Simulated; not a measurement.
## C2H3AlF: a changed input and its effect

System: C2H3AlF, charge −1.
Method of the first run: RHF-CCSD(T), frozen core/def2-TZVPPD.

The geometry comes from this level: PBE0-D4/def2-TZVPD. Text and figures count atoms from 1; the logs count them from 0 in places.

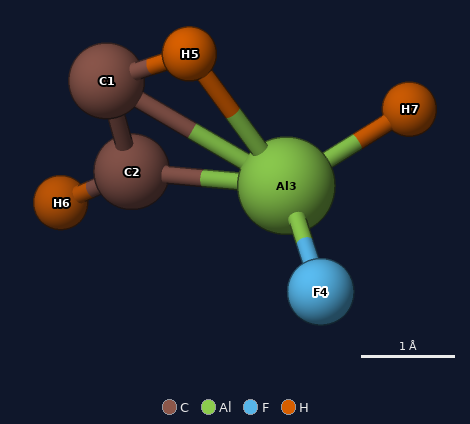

The structure (ball-and-stick view, seen at a tilt; atoms are numbered from 1 in the order of the input). Sticks mark near contacts.

**Input file, the first run**
```yaml
crystal:
  periodic: [false, false, false]
  atoms:
    - {symbol: C, position_ang: [-0.088151, 1.208613, 0.779200]}
    - {symbol: C, position_ang: [-0.913131, 0.705526, -0.175470]}
    - {symbol: Al, position_ang: [0.282257, -0.716513, -0.332674]}
    - {symbol: F, position_ang: [0.087450, -2.206960, 0.456324]}
    - {symbol: H, position_ang: [0.899753, 0.613143, 0.926420]}
    - {symbol: H, position_ang: [-1.856469, 1.199626, -0.396530]}
    - {symbol: H, position_ang: [1.588291, -0.803446, -1.257270]}
basis:
  gaussian: {orbitals: "def2-TZVPPD.json"}
total_charge: -1
correlation: {method: ccsd_t}
```

Command:
```bash
dft run in.yaml --threads 2 --pin off --events-out ev --progress --plain --max-ram 4352MiB
```

Hardware: 2 threads of Arm Neoverse V2, 23 GiB of memory available, shared host.

**Output (the first run)**
```
Functional definition: HF
  exchange = exact_x
  correlation = 0
1256 factors; integrals over basis functions are off by at most 1.1e-3 eV
mean field evaluation 1: about -11397.2421 eV, gradient 2.3e1 eV
mean field evaluation 2: about -11397.3838 eV, gradient 2.3e1 eV
mean field evaluation 4: about -11399.2375 eV, gradient 3.5e0 eV
mean field evaluation 8: about -11399.2889 eV, gradient 2.6e-1 eV
mean field evaluation 16: about -11399.2897 eV, gradient 1.4e-6 eV
mean field -11399.28971110 eV, -418.9161701669 hartree, gradient 1.4e-6 eV, S^2 0.000000; 0 other end points of the search recorded, 0 dependent functions left out
8 core orbitals not correlated: weight in the atoms' cores, before any rotation towards them, 1.000 or more for the frozen orbitals, at most 0.000 for the correlated occupied ones
reference -11399.28971110 eV, -418.9161701669 hartree; 11, 11 occupied and 194, 194 virtual orbitals, 1256 factors
second order -18.33989459 eV of doubles, -0.00000000 eV of singles
cycle   1  -18.31049662 eV  change    2.9e-2 eV  update   1.1e-1
cycle   2  -18.78634195 eV  change   -4.8e-1 eV  update   3.5e-2
cycle   3  -18.91145799 eV  change   -1.3e-1 eV  update   2.0e-2
cycle   4  -18.90038637 eV  change    1.1e-2 eV  update   6.9e-3
cycle   5  -18.89559387 eV  change    4.8e-3 eV  update   4.1e-3
cycle   6  -18.89739229 eV  change   -1.8e-3 eV  update   1.6e-3
cycle   7  -18.89737597 eV  change    1.6e-5 eV  update   7.9e-4
cycle   8  -18.89698884 eV  change    3.9e-4 eV  update   2.8e-4
cycle   9  -18.89704197 eV  change   -5.3e-5 eV  update   1.2e-4
cycle  10  -18.89712900 eV  change   -8.7e-5 eV  update   5.1e-5
cycle  11  -18.89706799 eV  change    6.1e-5 eV  update   2.4e-5
cycle  12  -18.89708410 eV  change   -1.6e-5 eV  update   1.2e-5
perturbative correction -0.83196163 eV, -0.0305740259 hartree
Total energy: -11419.01875683 eV, -419.6411992246 hartree
```

For the second run the input was changed thus:
```diff
-    - {symbol: C, position_ang: [-0.088151, 1.208613, 0.779200]}
-    - {symbol: C, position_ang: [-0.913131, 0.705526, -0.175470]}
-    - {symbol: Al, position_ang: [0.282257, -0.716513, -0.332674]}
-    - {symbol: F, position_ang: [0.087450, -2.206960, 0.456324]}
-    - {symbol: H, position_ang: [0.899753, 0.613143, 0.926420]}
-    - {symbol: H, position_ang: [-1.856469, 1.199626, -0.396530]}
-    - {symbol: H, position_ang: [1.588291, -0.803446, -1.257270]}
+    - {symbol: C, position_ang: [0.365157, 0.644216, 0.629778]}
+    - {symbol: C, position_ang: [0.249378, -0.517515, -0.283017]}
+    - {symbol: Al, position_ang: [-1.177665, 0.782314, -0.282192]}
+    - {symbol: F, position_ang: [0.086551, -1.854192, 0.405880]}
+    - {symbol: H, position_ang: [1.214706, 0.828211, 1.289196]}
+    - {symbol: H, position_ang: [-2.581844, 1.416838, -0.725482]}
+    - {symbol: H, position_ang: [1.066407, -0.768819, -0.970584]}
```

How does the second run compare with the first run?

With the same method and basis, the second run lies 68.3 kcal/mol higher.

**Output (the second run)**
```
Functional definition: HF
  exchange = exact_x
  correlation = 0
1263 factors; integrals over basis functions are off by at most 8.6e-4 eV
mean field evaluation 1: about -11393.0799 eV, gradient 2.8e1 eV
mean field evaluation 2: about -11393.2306 eV, gradient 2.8e1 eV
mean field evaluation 4: about -11395.7427 eV, gradient 4.3e0 eV
mean field evaluation 8: about -11395.8343 eV, gradient 4.3e-1 eV
mean field evaluation 16: about -11395.8364 eV, gradient 1.7e-6 eV
mean field -11395.83640130 eV, -418.7892633724 hartree, gradient 1.7e-6 eV, S^2 0.000000; 0 other end points of the search recorded, 0 dependent functions left out
8 core orbitals not correlated: weight in the atoms' cores, before any rotation towards them, 1.000 or more for the frozen orbitals, at most 0.000 for the correlated occupied ones
reference -11395.83640130 eV, -418.7892633724 hartree; 11, 11 occupied and 194, 194 virtual orbitals, 1263 factors
second order -18.87243294 eV of doubles, -0.00000000 eV of singles
cycle   1  -18.63172955 eV  change    2.4e-1 eV  update   1.2e-1
cycle   2  -19.15671464 eV  change   -5.2e-1 eV  update   4.3e-2
cycle   3  -19.30825511 eV  change   -1.5e-1 eV  update   2.4e-2
cycle   4  -19.29996390 eV  change    8.3e-3 eV  update   7.5e-3
cycle   5  -19.29303208 eV  change    6.9e-3 eV  update   4.1e-3
cycle   6  -19.29469360 eV  change   -1.7e-3 eV  update   1.5e-3
cycle   7  -19.29482528 eV  change   -1.3e-4 eV  update   6.5e-4
cycle   8  -19.29441042 eV  change    4.1e-4 eV  update   3.1e-4
cycle   9  -19.29436085 eV  change    5.0e-5 eV  update   1.4e-4
cycle  10  -19.29452612 eV  change   -1.7e-4 eV  update   6.7e-5
cycle  11  -19.29443567 eV  change    9.0e-5 eV  update   3.6e-5
cycle  12  -19.29442954 eV  change    6.1e-6 eV  update   1.6e-5
perturbative correction -0.92794869 eV, -0.0341014852 hartree
Total energy: -11416.05877952 eV, -419.5324220648 hartree
```

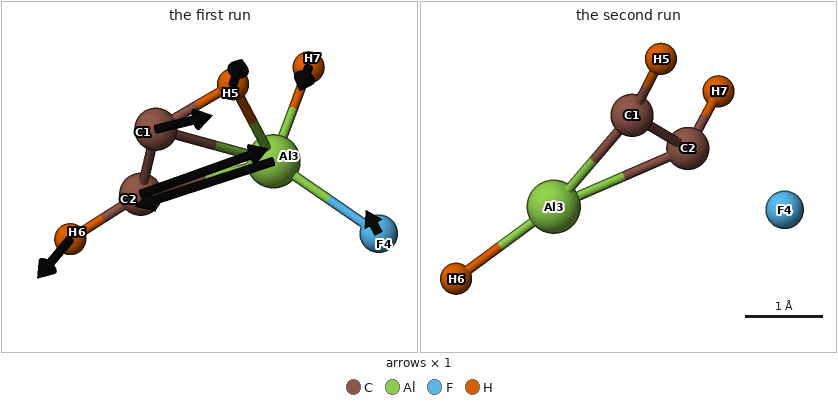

The two input geometries at one scale (ball-and-stick view, seen at a tilt). The black arrows on the first give the shifts of the atoms after the best rigid fit, at true length. The atom that moves furthest after the best rigid fit is Al3 (1.94 Å). Largest moves by element: Al 1.94 Å, C 1.83 Å, H 0.76 Å, F 0.35 Å. Among the contacts that change: C2–H6 1.088 → 3.457 Å, C2–H7 3.115 → 1.097 Å, Al3–F4 1.698 → 3.004 Å, Al3–H6 2.872 → 1.603 Å.

**The two runs side by side**

| quantity | the first run | the second run |
| --- | --- | --- |
| outcome | converged | converged |
| total energy (hartree) | −419.641199 | −419.532422 |
| wall time (shared host) | 64 s | 65 s |
